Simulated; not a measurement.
# Run report: GdSnRh, single-point calculation (part 1 of 2)

GdSnRh (P-62m, 9 atoms in the cell), computed with DFT, RPBE, plane waves, PAW, Ueff = 3 eV on Gd f, spin-polarised.

The structure was built on a prototype by a generator; it need not be a known phase. Figures and captions count atoms from 1; the log counts them from 0 in places.

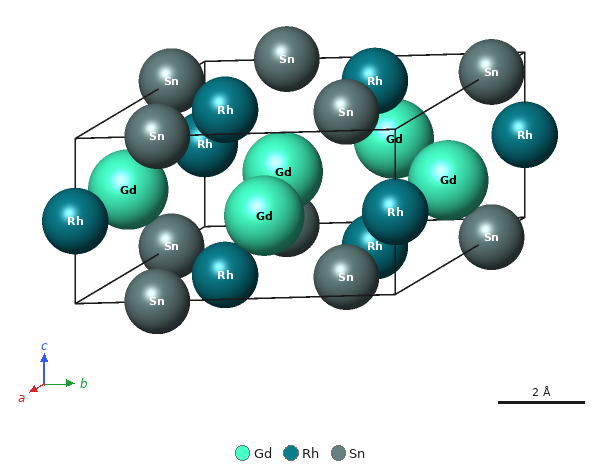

The structure (spheres-only view of the cell of the calculation, seen slightly off an axis). An atom can appear more than once, as a periodic image.

Input:
```yaml
crystal:
  lattice:
    - [7.5142918891, 0.0, 0.0]
    - [-3.7571459445, 6.5075676674, 0.0]
    - [0.0, 0.0, 3.9947472131]
  atoms:
    - { symbol: Gd, position: [0.5906715657, 0.0, 0.5], spin: 7.66 }
    - { symbol: Gd, position: [0.0, 0.5906715657, 0.5], spin: 7.66 }
    - { symbol: Gd, position: [0.4093284343, 0.4093284343, 0.5], spin: 7.66 }
    - { symbol: Rh, position: [0.3333333333, 0.6666666667, 0.0] }
    - { symbol: Rh, position: [0.6666666667, 0.3333333333, 0.0] }
    - { symbol: Rh, position: [0.0, 0.0, 0.5] }
    - { symbol: Sn, position: [0.2563994655, 0.0, 0.0] }
    - { symbol: Sn, position: [0.0, 0.2563994655, 0.0] }
    - { symbol: Sn, position: [0.7436005345, 0.7436005345, 0.0] }
kpoints:
  mp_grid: { grid: [6, 6, 8] }
hamiltonian:
  xc: rpbe
  hubbard: { sites: [{ species: Gd, l: f, u_eff: 3.0 }], double_counting: amf }
scf:
  occupations: { method: gaussian, width: 0.05 }
  lower_state_search: "off"
output:
  forces: true
  eigenvalues: true
  stress: true
magnetization:
  spin_polarized: true
```

Hardware: 8 threads of Arm Neoverse V2, 24 GiB of memory available, shared host.

Launched with:
```bash
dft run input.yaml --threads 8 --pin off --max-ram 14336MiB --backend cpu --events-out ev --progress --plain --runs-dir out
```

Log:
```
Gd: projections on atomic orbitals take those of the free atom [Kr 4d10] 4f7 5s2 5p6 5d1 6s2, of charge +0.00 (hamiltonian.pseudopotentials.projection_atoms); the dataset's partial waves leave at most 2.5e-4 of an orbital's norm unspanned inside its sphere
Rh: projections on atomic orbitals take those of the free atom [Ar 3d10] 4s2 4p6 4d8 5s1, of charge +0.00 (hamiltonian.pseudopotentials.projection_atoms); the dataset's partial waves leave at most 8.9e-6 of an orbital's norm unspanned inside its sphere
Sn: projections on atomic orbitals take those of the free atom [Kr] 4d10 5s2 5p2, of charge +0.00 (hamiltonian.pseudopotentials.projection_atoms); the dataset's partial waves leave at most 5.0e-6 of an orbital's norm unspanned inside its sphere
Engine: dft, aarch64-unknown-linux-gnu
Pseudopotentials: kind: paw
Pseudopotential: Gd, paw, valence charge 18, recommended cutoff 420 eV (normal), Gd.paw
Pseudopotential: Rh, paw, valence charge 17, recommended cutoff 420 eV (normal), Rh.paw
Pseudopotential: Sn, paw, valence charge 14, recommended cutoff 420 eV (normal), Sn.paw
Functional definition: RPBE
  parameter kappa = 0.804
  parameter beta = 0.06672455060314922
  exchange = rpbe_x(kappa = kappa, mu = beta*pi^2/3)
  correlation = pbe_c(beta = beta)
Crystal: 9 atoms, lattice volume = 195.342 Å³
Basis set: ecut = 420 eV, 3817 PW (Γ), exchange–correlation on 108×108×54 points (8 copies of the dense FFT grid, shifted against one another)
Bands: 102, of which v1, the nominal top of the filled ones, is band 74 counted from 1 (73 counted from 0)
Symmetry: 12 space group operations
Space group: P-62m (ITA 189), of the structure as read, at distance tolerance 5.8e-5 Å
Magnetic group: BNS 189.221 (UNI 1451), of the structure as read, at distance tolerance 5.8e-5 Å
k-points: 35 of 288 (time reversal used)
Non-local potential: Gd, projectors of the file, l = 0: 3, l = 1: 2, l = 2: 2, l = 3: 3
Non-local potential: Rh, projectors of the file, l = 0: 3, l = 1: 2, l = 2: 2, l = 3: 1
Non-local potential: Sn, projectors of the file, l = 0: 2, l = 1: 2, l = 2: 2, l = 3: 2
PAW form: soft (Blöchl's): semilocal exchange-correlation on the pseudo side does not see the compensation charge
PAW frozen core: Gd, regenerated for the run's functional, and the local potential with it (the file was generated under x = pbe(κ = 0.804, μ = 0.2195149727645171), c = pbe(β = 0.06672455060314922))
PAW frozen core: Rh, regenerated for the run's functional, and the local potential with it (the file was generated under x = pbe(κ = 0.804, μ = 0.2195149727645171), c = pbe(β = 0.06672455060314922))
PAW frozen core: Sn, regenerated for the run's functional, and the local potential with it (the file was generated under x = pbe(κ = 0.804, μ = 0.2195149727645171), c = pbe(β = 0.06672455060314922))
PAW one-centre angular grid: Gd, 590 points (default); XC on 64 Gauss nodes
PAW one-centre angular grid: Rh, 590 points (default); XC on 64 Gauss nodes
PAW one-centre angular grid: Sn, 590 points (default); XC on 64 Gauss nodes
Initial density: superposition of atomic densities (chi_scale 0.1, normalization cell, long waves kept (reshape's long-wave potential 0.02 eV rms))
Starting moments: Σ|m| = 22.98 μB on 3 of 9 sites
Initial wavefunctions: pseudopotential atomic-orbital guess
Functional: x = rpbe, c = pbe(β = 0.06672455060314922)
SCF iter   1: F=—  HF=-65414.809915 eV  |F-HF|=—  |Δ(HF+E_count)|=         —  Δρ=6.11e-1 (↑2.52e-1 ↓6.11e-1)  dr2=1.96e3  dr2_m=8.77e1  M=3.999 μB ∫|m|=4.143 μB  β_m=0.30  ethr=3.10e-3  ⟨swp⟩=6.0  Hψ=24939  notcnv=0  defer=2
preconditioner: auto → Kerker (q_TF=auto, 2.602 Å⁻¹)  [metal: Δε(μ)=0.004 eV  Ē_g=12.957 eV  σ=0.050 eV  W_gap=0.05  n_scr=68 (ndim 8)  ℏωp=28.7 eV  f_vac=0.000  D(μ)=6.00/eV (n_scr^D=44)]
spin=Collinear: Kerker preconditioning applied to the charge; magnetization (m = ρ↑ − ρ↓) channel mixes plain (no charge-response kernel on spin).
SCF iter   2: F=—  HF=-65725.695710 eV  |F-HF|=—  |Δ(HF+E_count)|=    3.11e2  Δρ=6.38e-1 (↑6.38e-1 ↓3.58e-1)  dr2=1.98e3  dr2_m=4.25e1  M=2.519 μB ∫|m|=2.687 μB  β_m=0.30  ethr=3.10e-3  ⟨swp⟩=10.1  Hψ=23718  notcnv=0  defer=1010
SCF iter   3: F=—  HF=-65394.026856 eV  |F-HF|=—  |Δ(HF+E_count)|=    3.32e2  Δρ=3.23e-1 (↑2.99e-1 ↓3.23e-1)  dr2=7.61e2  dr2_m=1.96e0  M=9.226 μB ∫|m|=9.350 μB  β_m=0.30  ethr=3.10e-3  ⟨swp⟩=7.9  Hψ=21424  notcnv=0  defer=928
SCF iter   4: F=—  HF=-65751.999303 eV  |F-HF|=—  |Δ(HF+E_count)|=    3.58e2  Δρ=6.12e-1 (↑4.11e-1 ↓6.12e-1)  dr2=2.43e3  dr2_m=2.12e1  M=2.477 μB ∫|m|=2.549 μB  β_m=0.30  ethr=3.10e-3  ⟨swp⟩=7.5  Hψ=23969  notcnv=0  defer=749
SCF iter   5: F=—  HF=-65358.791590 eV  |F-HF|=—  |Δ(HF+E_count)|=    3.93e2  Δρ=3.18e-1 (↑3.18e-1 ↓1.19e-1)  dr2=1.02e2  dr2_m=8.07e1  M=15.309 μB ∫|m|=15.398 μB  β_m=1.00  ethr=3.10e-3  ⟨swp⟩=6.5  Hψ=22208  notcnv=0  defer=1066
SCF iter   6: F=—  HF=-65354.425342 eV  |F-HF|=—  |Δ(HF+E_count)|=    4.37e0  Δρ=1.52e-1 (↑1.52e-1 ↓1.22e-1)  dr2=1.95e1  dr2_m=3.12e1  M=19.575 μB ∫|m|=19.761 μB  β_m=1.00  ethr=3.10e-3  ⟨swp⟩=3.1  Hψ=14180  notcnv=0  defer=1037
SCF iter   7: F=—  HF=-65347.998342 eV  |F-HF|=—  |Δ(HF+E_count)|=    6.43e0  Δρ=3.07e-2 (↑3.07e-2 ↓2.07e-2)  dr2=4.78e0  dr2_m=6.32e-1  M=20.091 μB ∫|m|=20.313 μB  β_m=1.00  ethr=3.10e-3  ⟨swp⟩=4.0  Hψ=14555  notcnv=0  defer=932
SCF iter   8: F=—  HF=-65357.356556 eV  |F-HF|=—  |Δ(HF+E_count)|=    9.36e0  Δρ=4.20e-2 (↑1.69e-2 ↓4.20e-2)  dr2=6.98e0  dr2_m=4.72e-1  M=21.325 μB ∫|m|=21.530 μB  β_m=1.00  ethr=3.10e-3  ⟨swp⟩=4.7  Hψ=18278  notcnv=0  defer=834
SCF iter   9: F=—  HF=-65361.183554 eV  |F-HF|=—  |Δ(HF+E_count)|=    3.83e0  Δρ=2.34e-2 (↑1.89e-2 ↓2.34e-2)  dr2=4.10e0  dr2_m=1.15e-2  M=21.569 μB ∫|m|=21.800 μB  β_m=1.00  ethr=3.10e-3  ⟨swp⟩=2.8  Hψ=12271  notcnv=0  defer=829
SCF iter  10: F=—  HF=-65363.659161 eV  |F-HF|=—  |Δ(HF+E_count)|=    2.48e0  Δρ=1.41e-2 (↑1.17e-2 ↓1.41e-2)  dr2=1.96e0  dr2_m=4.09e-3  M=21.617 μB ∫|m|=21.840 μB  β_m=0.30  ethr=2.79e-3  ⟨swp⟩=2.9  Hψ=11604  notcnv=0  defer=851
Mixer restart at iter 10: flushing history
spin-set hold released at iteration 10 (site moments contracting): the magnetisation degrees of freedom join the quasi-Newton model from the next iteration; the mixer history was flushed
SCF iter  11: F=—  HF=-65365.019340 eV  |F-HF|=—  |Δ(HF+E_count)|=    1.36e0  Δρ=3.84e-3 (↑3.84e-3 ↓3.55e-3)  dr2=1.42e-1  dr2_m=9.67e-4  M=21.475 μB ∫|m|=21.667 μB  β_m=0.62  ethr=1.33e-3  ⟨swp⟩=3.4  Hψ=12834  notcnv=0  defer=856
SCF iter  12: F=—  HF=-65367.271986 eV  |F-HF|=—  |Δ(HF+E_count)|=    2.25e0  Δρ=1.63e-2 (↑1.48e-2 ↓1.63e-2)  dr2=2.75e0  dr2_m=4.35e-3  M=21.582 μB ∫|m|=21.788 μB  β_m=0.51  ethr=9.66e-5  ⟨swp⟩=5.2  Hψ=18559  notcnv=0  defer=840
SCF iter  13: F=—  HF=-65366.661297 eV  |F-HF|=—  |Δ(HF+E_count)|=   6.11e-1  Δρ=2.58e-3 (↑1.36e-3 ↓2.58e-3)  dr2=4.21e-2  dr2_m=1.05e-3  M=21.463 μB ∫|m|=21.659 μB  β_m=0.50  ethr=9.66e-5  ⟨swp⟩=5.0  Hψ=18093  notcnv=0  defer=850
SCF iter  14: F=—  HF=-65366.654165 eV  |F-HF|=—  |Δ(HF+E_count)|=   7.13e-3  Δρ=9.59e-4 (↑6.06e-4 ↓9.59e-4)  dr2=7.40e-3  dr2_m=1.65e-4  M=21.432 μB ∫|m|=21.620 μB  β_m=0.75  ethr=2.86e-5  ⟨swp⟩=2.4  Hψ=9911  notcnv=0  defer=866
SCF iter  15: F=—  HF=-65366.652830 eV  |F-HF|=—  |Δ(HF+E_count)|=   1.34e-3  Δρ=5.52e-4 (↑4.00e-4 ↓5.52e-4)  dr2=1.72e-3  dr2_m=1.20e-4  M=21.406 μB ∫|m|=21.587 μB  β_m=0.74  ethr=5.03e-6  ⟨swp⟩=2.0  Hψ=10373  notcnv=0  defer=865
SCF iter  16: F=—  HF=-65366.652985 eV  |F-HF|=—  |Δ(HF+E_count)|=   1.55e-4  Δρ=3.09e-4 (↑2.39e-4 ↓3.09e-4)  dr2=8.07e-4  dr2_m=3.04e-5  M=21.398 μB ∫|m|=21.577 μB  β_m=0.87  ethr=1.17e-6  ⟨swp⟩=2.0  Hψ=9486  notcnv=0  defer=865
SCF iter  17: F=—  HF=-65366.653114 eV  |F-HF|=—  |Δ(HF+E_count)|=   1.29e-4  Δρ=3.23e-4 (↑2.23e-4 ↓3.23e-4)  dr2=5.99e-4  dr2_m=1.53e-5  M=21.390 μB ∫|m|=21.565 μB  β_m=0.73  ethr=5.49e-7  ⟨swp⟩=2.0  Hψ=11232  notcnv=0  defer=865
SCF iter  18: F=—  HF=-65366.653002 eV  |F-HF|=—  |Δ(HF+E_count)|=   1.11e-4  Δρ=5.19e-5 (↑3.67e-5 ↓5.19e-5)  dr2=2.24e-5  dr2_m=6.53e-7  M=21.389 μB ∫|m|=21.563 μB  β_m=0.87  ethr=4.07e-7  ⟨swp⟩=2.0  Hψ=8893  notcnv=0  defer=865
SCF iter  19: F=—  HF=-65366.653089 eV  |F-HF|=—  |Δ(HF+E_count)|=   8.69e-5  Δρ=4.99e-5 (↑1.83e-5 ↓4.99e-5)  dr2=9.04e-6  dr2_m=9.95e-7  M=21.388 μB ∫|m|=21.562 μB  β_m=0.93  ethr=1.53e-8  ⟨swp⟩=2.1  Hψ=11016  notcnv=0  defer=865
SCF iter  20: F=—  HF=-65366.653089 eV  |F-HF|=—  |Δ(HF+E_count)|=   5.23e-7  Δρ=5.81e-6 (↑5.81e-6 ↓4.15e-6)  dr2=4.04e-7  dr2_m=9.14e-9  M=21.388 μB ∫|m|=21.561 μB  β_m=0.96  ethr=6.15e-9  ⟨swp⟩=2.2  Hψ=8565  notcnv=0  defer=865
SCF iter  21: F=—  HF=-65366.653089 eV  |F-HF|=—  |Δ(HF+E_count)|=   2.23e-9  Δρ=4.39e-6 (↑3.00e-6 ↓4.39e-6)  dr2=1.68e-7  dr2_m=2.05e-9  M=21.387 μB ∫|m|=21.560 μB  β_m=0.82  ethr=2.75e-10  ⟨swp⟩=2.1  Hψ=10397  notcnv=0  defer=865
SCF iter  22: F=-65366.653089 eV  HF=-65366.653089 eV  |F-HF|=5.68e-10  |Δ(HF+E_count)|=   2.14e-8  Δρ=9.01e-7 (↑6.59e-7 ↓9.01e-7)  dr2=5.05e-9  dr2_m=3.07e-10  M=21.387 μB ∫|m|=21.560 μB  ethr=6.80e-11  ⟨swp⟩=13.8  Hψ=36575  notcnv=0
SCF 1 converged in 22 iterations: F = -65366.653089 eV  dr2 = 5.05e-9
  greatest PAW one-centre occupation: 1.000 electrons in one spin orbital (limit 2), on the Rh atom at site 3 (counted from 0), in its partial waves of l = 0
```

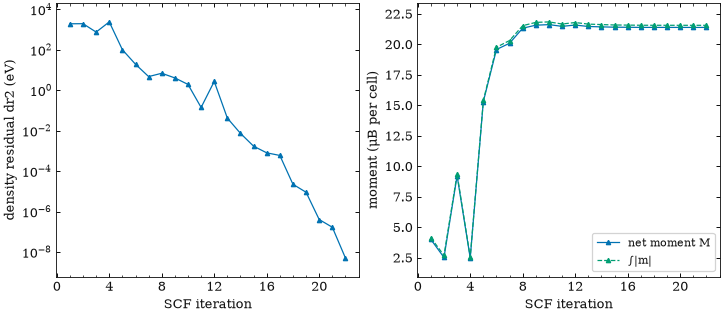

Convergence of the self-consistent field: density residual dr2 and magnetic moment against the SCF iteration. The residual falls unevenly and jumps up by a factor of two or more 2 times on the way down. The net moment goes from 4.0 to 21.4 μB per cell, with excursions between 2.5 and 21.6 on the way.

```
SCF converged after 22 iterations
Magnetization: 21.3874 μB (84.1937 up, 62.8063 down)
Absolute magnetization: 21.5553 μB (∫|ρ↑−ρ↓|, with the PAW one-centre terms)
Spin contamination: 0.0762 ħ² per cell (⟨S²⟩ above its minimum at these occupations)
Per-site moments (μB) at R_I (Å): [(6.971850429775487, 1.2483900254496885), (6.971850429775478, 1.2483900254496885), (6.971850429775486, 1.248390025449688), (-0.02216731110635635, 1.1708069056427772), (-0.022167311106356117, 1.1708069056427772), (0.015197676374852021, 1.1447541456813177), (-0.0013085064309698209, 1.1447541456813177), (-0.001308506430968444, 1.1447541456813177), (-0.0013085064309696535, 1.144754145681318)]
Free energy (F): -65366.653089 eV
Harris-Foulkes:  -65366.653089 eV  (|F-HF|=5.68e-10)
Internal energy: -65366.642219 eV  (E = F + TS)
E sigma→0 (E₀):  -65366.647654 eV
Entropy (-TS):   -0.010870 eV (-1.208 meV/atom)
Fermi energy:    15.543717 eV
```

The run behind this (9 atoms in its input) took 49 s of wall time on 8 threads of Arm Neoverse V2. The machine was shared with other jobs. The program was a development build.
